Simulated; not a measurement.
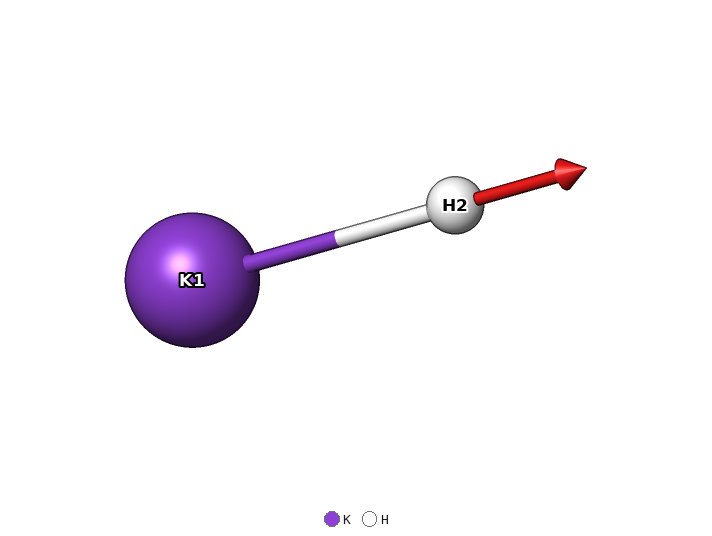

The arrows show one normal mode. Harmonic vibrations computed with RKS PBE0-D4/def2-TZVP at a stationary point of the same level.

**Describe the motion.**

Mostly K–H stretching.

**At what wavenumber does it lie?**

968 cm⁻¹; it is mode 1 of 1 counted from the lowest.

Run time: the PBE0-D4/def2-TZVP vibrational analysis behind this (2 atoms in its input) needed 10 s on 2 threads of AMD EPYC 7R13. The host was shared, so the time is rough. The program was a development build.
